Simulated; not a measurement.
# TmH2W: what a guessed cell relaxes into, part 2 of 3

Where does this trial cell of TmH2W go when cell and atoms are let free?

DFT PBE, scalar-relativistic, plane waves, PAW; 4f electrons in the core of a trivalent norm-conserving potential. Earlier steps stand in the parts before.

## 3. Full relaxation

Contents of input.yaml:

```yaml
crystal:
  lattice:
    - [3.78463742, 0.0, 0.0]
    - [0.0, 3.78463742, 0.0]
    - [0.0, 0.0, 3.78463742]
  atoms:
    - { symbol: Tm, position: [0.5, 0.5, 0.0] }
    - { symbol: H, position: [0.0, 0.5, 0.5] }
    - { symbol: H, position: [0.5, 0.0, 0.5] }
    - { symbol: W, position: [0.0, 0.0, 0.0] }
basis:
  ecutwfc: 690
kpoints:
  mp_grid: { grid: [12, 12, 12] }
hamiltonian:
  xc: pbe
  pseudopotentials:
    kind: paw
    paw: { Tm: "pseudopotentials/pbe/nc/lanthanide_3plus/Tm.nc.paw" }
scf:
  occupations: { method: gaussian, width: 0.1 }
output:
  forces: true
  stress: true
  eigenvalues: true
  write_density: true
  write_potential: true
  elf: true
  volumetric_format: npy
relax:
  adjacent_minimum: "off"
  f_tol: 0.01
  max_steps: 80
  cell: { stress_tol: 0.05 }
```

Started as:

```
> dft run input.yaml --threads 1 --pin off --max-ram 2560MiB --backend cpu --events-out ev --progress --plain --runs-dir out
```

The program printed:

```text
Warning: RAYON_NUM_THREADS=1 ignored (pool sized by the plan → 1); use --threads N
Tm: read from a norm-conserving record beside PAW files; such a site has no one-centre terms, and under a hybrid no exact exchange with its core (scaled_semilocal), whatever hamiltonian.pseudopotentials.frozen_core_exchange says
Engine: dft, x86_64-unknown-linux-gnu
Pseudopotentials: kind: paw
Pseudopotential: Tm, nc, valence charge 11, recommended cutoff 680.284656 eV (normal), <dir>
Pseudopotential: H, paw, valence charge 1, recommended cutoff 420 eV (normal), H.paw
Pseudopotential: W, paw, valence charge 14, recommended cutoff 420 eV (normal), W.paw
Functional definition: PBE
  parameter kappa = 0.804
  parameter beta = 0.06672455060314922
  exchange = pbe_x(kappa = kappa, mu = beta*pi^2/3)
  correlation = pbe_c(beta = beta)
Crystal: 4 atoms, lattice volume = 54.209 Å³
Basis set: ecut = 690 eV, 2205 PW (Γ), exchange–correlation on 72×72×72 points (8 copies of the dense FFT grid, shifted against one another)
Bands: 18, of which v1, the nominal top of the filled ones, is band 14 counted from 1 (13 counted from 0)
Symmetry: 16 space group operations
Space group: P4/mmm (ITA 123), of the structure as read, at distance tolerance 3.8e-5 Å
k-points: 196 of 1728
Non-local potential: Tm, projectors of the file, l = 0: 2, l = 1: 2, l = 2: 2, l = 3: 1
Non-local potential: H, projectors of the file, l = 0: 2, l = 1: 1
Non-local potential: W, projectors of the file, l = 0: 3, l = 1: 2, l = 2: 2, l = 3: 1
PAW form: soft (Blöchl's): semilocal exchange-correlation on the pseudo side does not see the compensation charge
PAW one-centre angular grid: H, 110 points (default); XC on 64 Gauss nodes
PAW one-centre angular grid: W, 590 points (default); XC on 64 Gauss nodes
Initial density: superposition of atomic densities (chi_scale 0.1, normalization cell, long waves kept (reshape's long-wave potential 0.00 eV rms))
Initial wavefunctions: pseudopotential atomic-orbital guess
Functional: x = pbe(κ = 0.804, μ = 0.2195149727645171), c = pbe(β = 0.06672455060314922)
SCF iter   1: F=—  HF=-11661.200785 eV  |F-HF|=—  |Δ(HF+E_count)|=         —  Δρ=8.51e-2  dr2=7.75e0  ethr=3.10e-3  ⟨swp⟩=4.9  Hψ=14731  notcnv=0
preconditioner: auto → Kerker (q_TF=auto, 2.429 Å⁻¹)  [metal: Δε(μ)=0.002 eV  Ē_g=4.834 eV  σ=0.100 eV  W_gap=0.01  n_scr=18 (ndim 8)  ℏωp=16.7 eV  f_vac=0.000  D(μ)=3.46/eV (n_scr^D=32)]
SCF iter   2: F=—  HF=-11659.673273 eV  |F-HF|=—  |Δ(HF+E_count)|=    1.53e0  Δρ=2.80e-2  dr2=7.77e-1  ethr=3.10e-3  ⟨swp⟩=3.0  Hψ=8899  notcnv=0  defer=26
SCF iter   3: F=—  HF=-11659.524759 eV  |F-HF|=—  |Δ(HF+E_count)|=   1.49e-1  Δρ=1.21e-2  dr2=1.61e-1  ethr=2.88e-3  ⟨swp⟩=2.0  Hψ=4382  notcnv=0  defer=25
SCF iter   4: F=—  HF=-11659.489802 eV  |F-HF|=—  |Δ(HF+E_count)|=   3.50e-2  Δρ=3.50e-3  dr2=1.18e-2  ethr=5.97e-4  ⟨swp⟩=2.2  Hψ=5472  notcnv=0  defer=24
SCF iter   5: F=—  HF=-11659.488924 eV  |F-HF|=—  |Δ(HF+E_count)|=   8.78e-4  Δρ=9.66e-4  dr2=8.34e-4  ethr=4.39e-5  ⟨swp⟩=2.1  Hψ=5145  notcnv=0  defer=20
SCF iter   6: F=—  HF=-11659.489068 eV  |F-HF|=—  |Δ(HF+E_count)|=   1.44e-4  Δρ=2.52e-4  dr2=5.62e-5  ethr=3.09e-6  ⟨swp⟩=2.1  Hψ=4271  notcnv=0  defer=20
SCF iter   7: F=—  HF=-11659.489075 eV  |F-HF|=—  |Δ(HF+E_count)|=   6.83e-6  Δρ=5.19e-5  dr2=2.13e-6  ethr=2.08e-7  ⟨swp⟩=2.0  Hψ=4326  notcnv=0  defer=20
SCF iter   8: F=-11659.489075 eV  HF=-11659.489075 eV  |F-HF|=1.48e-8  |Δ(HF+E_count)|=   6.80e-8  Δρ=1.39e-5  dr2=8.11e-8  ethr=3.70e-10  ⟨swp⟩=7.8  Hψ=23914  notcnv=0
SCF 1 converged in 8 iterations: F = -11659.489075 eV  dr2 = 8.11e-8
relax step   1: F+E_penalty+E_count = -11659.48907467 eV  Δ(F+E_penalty+E_count) = +0.000e0 eV  max|allowed force component| = 6.878e-30 eV/Å  Δτ_max = 0.0000 Å  P = -1.057 GPa  Ω = 54.209 Å³  (8 SCF iters, dr2 threshold 1.00e-7 eV, accepted)
Crystal: 4 atoms, lattice volume = 53.453 Å³
Basis set: ecut = 690 eV, 2179 PW (Γ), exchange–correlation on 72×72×72 points (8 copies of the dense FFT grid, shifted against one another)
Initial density: handed on by an earlier stage of this run
Initial wavefunctions: those handed on with the density
iter 1 solved again at ethr=1.30e-4 eV; its pass at ethr=3.10e-3 eV (dr2=3.51e-2 eV) is discarded
SCF iter   1: F=—  HF=-11660.011667 eV  |F-HF|=—  |Δ(HF+E_count)|=         —  Δρ=7.25e-3  dr2=3.53e-2  ethr=1.30e-4  ⟨swp⟩=1.0  Hψ=22850  notcnv=0
preconditioner: auto → Kerker (q_TF=auto, 2.435 Å⁻¹)  [metal: Δε(μ)=0.007 eV  Ē_g=4.701 eV  σ=0.100 eV  W_gap=0.04  n_scr=18 (ndim 8)  ℏωp=16.8 eV  f_vac=0.000  D(μ)=3.64/eV (n_scr^D=32)]
SCF iter   2: F=—  HF=-11660.006040 eV  |F-HF|=—  |Δ(HF+E_count)|=   5.63e-3  Δρ=3.75e-3  dr2=6.99e-3  ethr=1.30e-4  ⟨swp⟩=1.5  Hψ=3653  notcnv=0
SCF iter   3: F=—  HF=-11660.004507 eV  |F-HF|=—  |Δ(HF+E_count)|=   1.53e-3  Δρ=1.25e-3  dr2=1.14e-3  ethr=2.59e-5  ⟨swp⟩=1.0  Hψ=3535  notcnv=0
SCF iter   4: F=—  HF=-11660.004243 eV  |F-HF|=—  |Δ(HF+E_count)|=   2.64e-4  Δρ=2.88e-4  dr2=4.08e-5  ethr=4.20e-6  ⟨swp⟩=2.2  Hψ=4829  notcnv=0
SCF iter   5: F=—  HF=-11660.004241 eV  |F-HF|=—  |Δ(HF+E_count)|=   2.55e-6  Δρ=5.70e-5  dr2=1.86e-6  ethr=1.51e-7  ⟨swp⟩=1.6  Hψ=4308  notcnv=0
SCF iter   6: F=-11660.004241 eV  HF=-11660.004241 eV  |F-HF|=4.40e-8  |Δ(HF+E_count)|=   5.02e-7  Δρ=1.43e-5  dr2=1.30e-7  ethr=1.48e-9  ⟨swp⟩=9.6  Hψ=25375  notcnv=0
SCF 2 converged in 6 iterations: F = -11660.004241 eV  dr2 = 1.30e-7
relax step   2: F+E_penalty+E_count = -11660.00424117 eV  Δ(F+E_penalty+E_count) = -5.152e-1 eV  max|allowed force component| = 6.582e-30 eV/Å  Δτ_max = 0.0000 Å  P = -3.341 GPa  Ω = 53.453 Å³  energy of the carried Pulay correction = +7.480e-4 eV  (6 SCF iters, dr2 threshold 4.00e-7 eV, accepted)
Crystal: 4 atoms, lattice volume = 51.655 Å³
Basis set: ecut = 690 eV, 2107 PW (Γ), exchange–correlation on 72×72×72 points (8 copies of the dense FFT grid, shifted against one another)
iter 1 solved again at ethr=3.02e-4 eV; its pass at ethr=3.10e-3 eV (dr2=8.15e-2 eV) is discarded
SCF iter   1: F=—  HF=-11660.488810 eV  |F-HF|=—  |Δ(HF+E_count)|=         —  Δρ=9.55e-3  dr2=8.18e-2  ethr=3.02e-4  ⟨swp⟩=1.0  Hψ=22604  notcnv=0
preconditioner: auto → Kerker (q_TF=auto, 2.449 Å⁻¹)  [metal: Δε(μ)=0.006 eV  Ē_g=4.850 eV  σ=0.100 eV  W_gap=0.03  n_scr=18 (ndim 8)  ℏωp=17.1 eV  f_vac=0.000  D(μ)=2.86/eV (n_scr^D=26)]
SCF iter   2: F=—  HF=-11660.476604 eV  |F-HF|=—  |Δ(HF+E_count)|=   1.22e-2  Δρ=4.20e-3  dr2=8.50e-3  ethr=3.02e-4  ⟨swp⟩=1.8  Hψ=3765  notcnv=0
SCF iter   3: F=—  HF=-11660.475002 eV  |F-HF|=—  |Δ(HF+E_count)|=   1.60e-3  Δρ=1.84e-3  dr2=2.06e-3  ethr=3.15e-5  ⟨swp⟩=1.0  Hψ=3528  notcnv=0
SCF iter   4: F=—  HF=-11660.474506 eV  |F-HF|=—  |Δ(HF+E_count)|=   4.97e-4  Δρ=2.91e-4  dr2=3.58e-5  ethr=7.62e-6  ⟨swp⟩=2.1  Hψ=5239  notcnv=0
SCF iter   5: F=—  HF=-11660.474507 eV  |F-HF|=—  |Δ(HF+E_count)|=   6.92e-7  Δρ=4.45e-5  dr2=1.22e-6  ethr=1.33e-7  ⟨swp⟩=1.8  Hψ=4741  notcnv=0
SCF iter   6: F=-11660.474507 eV  HF=-11660.474507 eV  |F-HF|=1.33e-8  |Δ(HF+E_count)|=   2.17e-7  Δρ=9.84e-6  dr2=3.96e-8  ethr=1.48e-9  ⟨swp⟩=9.7  Hψ=26199  notcnv=0
SCF 3 converged in 6 iterations: F = -11660.474507 eV  dr2 = 3.96e-8
relax step   3: F+E_penalty+E_count = -11660.47450673 eV  Δ(F+E_penalty+E_count) = -4.703e-1 eV  max|allowed force component| = 3.801e-29 eV/Å  Δτ_max = 0.0000 Å  P = -3.543 GPa  Ω = 51.655 Å³  energy of the carried Pulay correction = +2.779e-3 eV  (6 SCF iters, dr2 threshold 4.00e-7 eV, accepted)
[... from here on, the SCF cycles and remarks between the steps are left out ...]
relax step   4: F+E_penalty+E_count = -11660.94193337 eV  Δ(F+E_penalty+E_count) = -4.674e-1 eV  max|allowed force component| = 7.112e-30 eV/Å  Δτ_max = 0.0000 Å  P = -2.802 GPa  Ω = 49.680 Å³  energy of the carried Pulay correction = +5.112e-3 eV  (6 SCF iters, dr2 threshold 4.00e-7 eV, accepted)
relax step   5: F+E_penalty+E_count = -11661.39560529 eV  Δ(F+E_penalty+E_count) = -4.537e-1 eV  max|allowed force component| = 6.040e-31 eV/Å  Δτ_max = 0.0000 Å  P = -2.120 GPa  Ω = 48.007 Å³  energy of the carried Pulay correction = +7.144e-3 eV  (7 SCF iters, dr2 threshold 4.00e-7 eV, accepted)
relax step   6: F+E_penalty+E_count = -11661.65683216 eV  Δ(F+E_penalty+E_count) = -2.612e-1 eV  max|allowed force component| = 7.322e-30 eV/Å  Δτ_max = 0.0000 Å  P = +0.518 GPa  Ω = 46.125 Å³  energy of the carried Pulay correction = +9.535e-3 eV  (6 SCF iters, dr2 threshold 4.00e-7 eV, accepted)
relax step   7: F+E_penalty+E_count = -11661.67566838 eV  Δ(F+E_penalty+E_count) = -1.884e-2 eV  max|allowed force component| = 2.539e-30 eV/Å  Δτ_max = 0.0000 Å  P = -0.182 GPa  Ω = 46.311 Å³  energy of the carried Pulay correction = +9.250e-3 eV  (5 SCF iters, dr2 threshold 4.00e-7 eV, accepted)
relax step   8: F+E_penalty+E_count = -11661.67633049 eV  Δ(F+E_penalty+E_count) = -6.621e-4 eV  max|allowed force component| = 4.832e-30 eV/Å  Δτ_max = 0.0000 Å  P = -0.040 GPa  Ω = 46.248 Å³  energy of the carried Pulay correction = +9.329e-3 eV  (4 SCF iters, dr2 threshold 4.00e-7 eV, accepted)
relax step   9: F+E_penalty+E_count = -11661.67635595 eV  Δ(F+E_penalty+E_count) = -2.546e-5 eV  max|allowed force component| = 2.367e-30 eV/Å  Δτ_max = 0.0000 Å  P = +0.003 GPa  Ω = 46.231 Å³  energy of the carried Pulay correction = +9.351e-3 eV  (4 SCF iters, dr2 threshold 1.78e-8 eV, accepted)
relax step  10: F+E_penalty+E_count = -11661.68378985 eV  Δ(F+E_penalty+E_count) = -7.434e-3 eV  max|allowed force component| = 1.188e-29 eV/Å  Δτ_max = 0.0000 Å  P = +0.183 GPa  Ω = 46.231 Å³  stress off target by 3.56e-1 GPa  SCF on the basis re-selected at this cell (its energy is not comparable with the rows above)  (6 SCF iters)
relax step  11: F+E_penalty+E_count = -11661.68381557 eV  Δ(F+E_penalty+E_count) = -2.572e-5 eV  max|allowed force component| = 2.391e-30 eV/Å  Δτ_max = 0.0000 Å  P = +0.000 GPa  Ω = 46.301 Å³  energy of the carried Pulay correction = -9.738e-5 eV  (4 SCF iters, dr2 threshold 3.16e-7 eV, accepted)
iter 1 solved again at ethr=1.51e-8 eV; its pass at ethr=3.10e-3 eV (dr2=4.09e-6 eV) is discarded
SCF iter   1: F=—  HF=-11661.683916 eV  |F-HF|=—  |Δ(HF+E_count)|=         —  Δρ=1.84e-5  dr2=4.13e-8  ethr=1.51e-8  ⟨swp⟩=3.9  Hψ=26187  notcnv=0
preconditioner: auto → Kerker (q_TF=auto, 2.494 Å⁻¹)  [metal: Δε(μ)=0.011 eV  Ē_g=5.417 eV  σ=0.100 eV  W_gap=0.06  n_scr=10 (ndim 8)  ℏωp=18.1 eV  f_vac=0.000  D(μ)=1.88/eV (n_scr^D=10)]
SCF iter   2: F=—  HF=-11661.683914 eV  |F-HF|=—  |Δ(HF+E_count)|=   1.70e-6  Δρ=1.02e-5  dr2=1.87e-8  ethr=1.53e-10  ⟨swp⟩=1.8  Hψ=4187  notcnv=0
SCF iter   3: F=—  HF=-11661.683914 eV  |F-HF|=—  |Δ(HF+E_count)|=   9.41e-8  Δρ=1.76e-6  dr2=5.08e-10  ethr=6.91e-11  ⟨swp⟩=2.1  Hψ=5296  notcnv=0
SCF iter   4: F=—  HF=-11661.683914 eV  |F-HF|=—  |Δ(HF+E_count)|=   3.78e-9  Δρ=3.87e-7  dr2=8.71e-11  ethr=1.88e-12  ⟨swp⟩=2.5  Hψ=5057  notcnv=0
SCF iter   5: F=-11661.683914 eV  HF=-11661.683914 eV  |F-HF|=1.82e-12  |Δ(HF+E_count)|=  6.00e-11  Δρ=6.78e-8  dr2=1.09e-12  ethr=1.00e-12  ⟨swp⟩=6.1  Hψ=14546  notcnv=0
SCF 12 converged in 5 iterations: F = -11661.683914 eV  dr2 = 1.09e-12
relax step  12: F+E_penalty+E_count = -11661.68391425 eV  Δ(F+E_penalty+E_count) = -9.868e-5 eV  max|allowed force component| = 2.169e-30 eV/Å  Δτ_max = 0.0000 Å  P = +0.004 GPa  Ω = 46.301 Å³  stress off target by 5.45e-3 GPa  SCF on the basis re-selected at this cell (its energy is not comparable with the rows above)  (5 SCF iters)
basis re-selected at this cell: Δ(F+E_penalty+E_count) = -9.868e-5 eV, ΔP = +0.003 GPa vs the last step (what re-selecting the basis moved, of the pressure what is left beyond the Pulay correction that the steps carried, after the strain that the cell walked since its last selection, with what the two solves' SCF thresholds leave and, on support functions, any second-order correction that the steps lacked; it is no measure of the basis error at this ecutwfc). This SCF's stress stands 5.45e-3 GPa from its target on what of the cell is left free (relax.cell.stress_tol is 5.00e-2 GPa) and its largest allowed force component is 2.17e-30 eV/Å (relax.f_tol is 1.00e-2 eV/Å): within both
SCF converged after 5 iterations
Free energy (F): -11661.683914 eV
Harris-Foulkes:  -11661.683914 eV  (|F-HF|=1.82e-12)
Internal energy: -11661.674525 eV  (E = F + TS)
E sigma→0 (E₀):  -11661.679219 eV
Entropy (-TS):   -0.009390 eV (-2.347 meV/atom)
Fermi energy:    14.928946 eV
--- Per-component energies (eV) ---
  E_band       = -260.719042
  E_kinetic    = 791.598001
  E_local      = -1366.937356  (includes V_loc(G=0)·N_el)
  E_nonlocal   = -11.491465
  E_hartree    = 462.951523
  E_xc         = -602.079930
  E_vxc        = -473.281055  (∫ρ·V_xc dr)
  E_paw        = -8563.829404  (= ΣΔE_a)
  E_vpaw       = -126.510217  (= ΣTr[D̂ρ^β])
  E_aug_tail   = 0.000000  (compensation charges beyond the density's cutoff)
  E_ewald      = -2371.885893
  E_smearing   = -0.009390  (= −TS)
  E_closure    = 0.000000  (closes the sum)
  Σ components = -11661.683914   (vs F -11661.683914, Δ=0.00e0)
--- Forces (eV/Å), atoms counted from 1 ---
  atom   1  Tm    -0.00000000     0.00000000     0.00000000
  atom   2  H      0.00000000     0.00000000     0.00000000
  atom   3  H      0.00000000     0.00000000     0.00000000
  atom   4  W     -0.00000000     0.00000000     0.00000000
  max |Σ_I F_I| component: 4.04e-30 eV/Å
--- Stress (GPa, compression-positive) ---
        0.005452       0.000000       0.000000
        0.000000       0.005452       0.000000
        0.000000       0.000000       0.000022
  P = ⅓ Tr σ = 0.0036 GPa (0.036 kbar)
--- Band table (eV; the first three rows and the last of 196) ---
  k-point 0: bands = ["-58.8518", "-36.9260", "-23.1310", "-23.1310", "-22.7952", "-9.8436", "-9.8436", "-9.0530", "5.3711", "8.2030", "11.9660", "12.5365", "14.2572", "16.9640", "16.9640", "18.3737", "18.3737", "18.7515"]
  k-point 1: bands = ["-58.8490", "-36.9143", "-23.1260", "-23.1260", "-22.8426", "-9.8270", "-9.8270", "-9.2018", "5.5559", "8.3233", "12.1831", "12.5945", "14.6345", "16.0458", "16.0458", "18.5578", "19.1675", "19.1675"]
  k-point 2: bands = ["-58.8414", "-36.8819", "-23.1125", "-23.1125", "-22.9708", "-9.7813", "-9.7813", "-9.5910", "6.0784", "8.6830", "12.7324", "12.7580", "14.7606", "14.7606", "15.6459", "17.8911", "19.4719", "19.4719"]
  k-point 195: bands = ["-58.8095", "-36.7445", "-23.4693", "-23.0718", "-23.0718", "-10.9532", "-9.6402", "-9.6402", "8.2164", "8.2164", "13.5675", "13.5798", "16.0388", "17.0780", "17.0780", "17.2629", "18.6468", "18.6468"]
--- Relaxed structure (10 steps of the walk, 10 accepted, 2 SCFs on fresh bases) ---
  F+E_penalty+E_count = -11661.68391425 eV   max|allowed force component| = 2.169e-30 eV/Å   (the final SCF, on the basis selected at the relaxed cell)
  cell:  # Å, volume = 46.3006 Å³
    - [4.055212429403236, -6.003484748519587e-34, 0.0]
    - [-2.151624859745115e-34, 4.055212429403236, 0.0]
    - [0.0, 0.0, 2.815525774786191]
  atoms:
    - { symbol: Tm, position: [0.5, 0.5, 0.0] }
    - { symbol: H, position: [1.1097527879247315e-34, 0.5, 0.5] }
    - { symbol: H, position: [0.5, 1.2961959773597298e-35, 0.5] }
    - { symbol: W, position: [4.702451162025911e-34, -3.7165175860761287e-35, 0.0] }
```

It took 10 min on 1 thread of AMD EPYC (Zen 3), shared host; peak memory 0.62 GiB.

Relaxation path:

| step | energy from step 1 (eV/cell) | largest force component (eV/Å) | pressure (GPa) | volume (Å³) |
| --- | --- | --- | --- | --- |
| 1 | 0.0000 | 0.0000 | -1.06 | 54.21 |
| 2 | -0.5152 | 0.0000 | -3.34 | 53.45 |
| 3 | -0.9854 | 0.0000 | -3.54 | 51.66 |
| 4 | -1.4529 | 0.0000 | -2.80 | 49.68 |
| 5 | -1.9065 | 0.0000 | -2.12 | 48.01 |
| 6 | -2.1678 | 0.0000 | 0.52 | 46.12 |
| 7 | -2.1866 | 0.0000 | -0.18 | 46.31 |
| 8 | -2.1873 | 0.0000 | -0.04 | 46.25 |
| 9 | -2.1873 | 0.0000 | 0.00 | 46.23 |
| 10 | -2.1947 | 0.0000 | 0.18 | 46.23 |
| 11 | -2.1947 | 0.0000 | 0.00 | 46.30 |
| 12 | -2.1948 | 0.0000 | 0.00 | 46.30 |

Step 1 is the start. Steps 10, 12 each repeat the geometry before them on a plane-wave basis chosen anew, so the energy can jump there without any move.

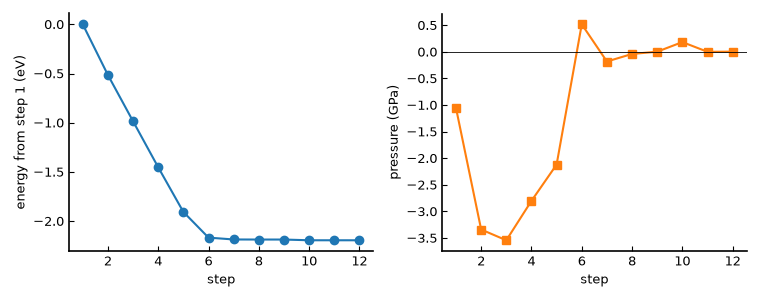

Energy and pressure along the relaxation.

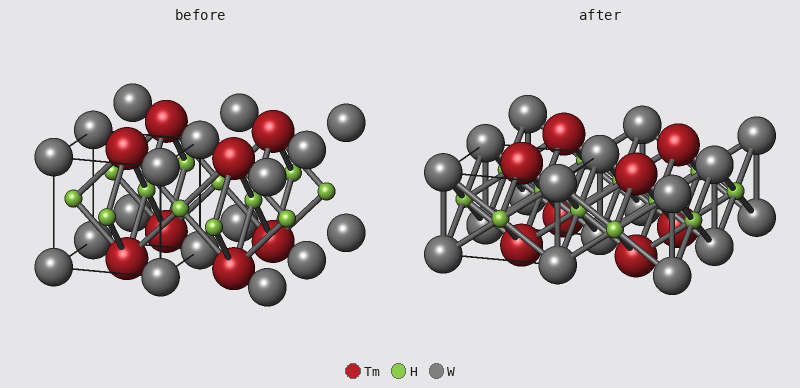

Before and after, at one scale.

|  | before | after | change |
| --- | --- | --- | --- |
| a (Å) | 3.785 | 4.055 | +7.1 % |
| b (Å) | 3.785 | 4.055 | +7.1 % |
| c (Å) | 3.785 | 2.816 | -25.6 % |
| volume (Å³/atom) | 13.55 | 11.58 | -14.6 % |
| shortest distance (Å) | 2.676 | 2.468 | -7.8 % |
| space group (0.01 Å) | P4/mmm | P4/mmm | same |

The run keeps the 16 symmetry operations of the start, so it could not have lowered the symmetry.

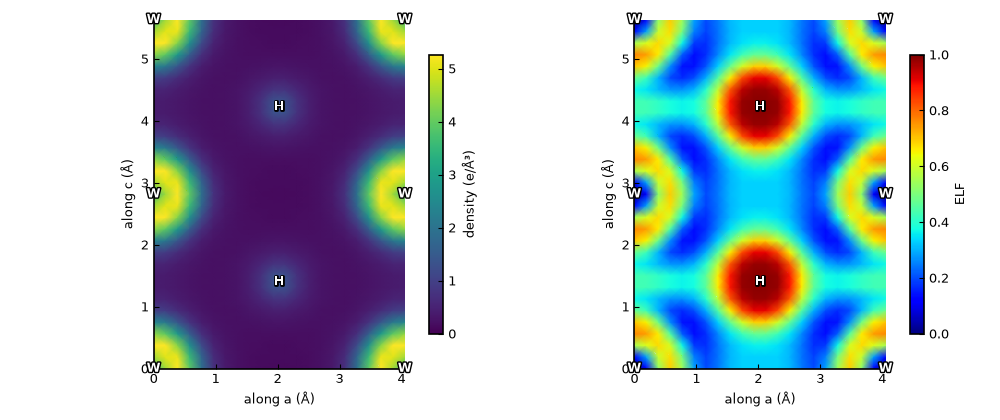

Density (left) and ELF (right) in a lattice plane of the grid's cell (edges 4.06 and 2.82 Å, at 0.000 of the third edge), which holds H and W. Only atoms in the plane are labelled. Both are smooth fields of the valence electrons: close to the nuclei they are not physical.

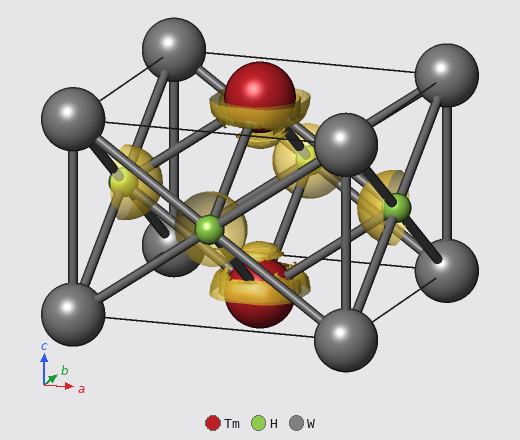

Surface of ELF = 0.85, drawn in one cell.

The highest ELF values outside the cores: 0.99 at H.

[end of part 2 of 3]
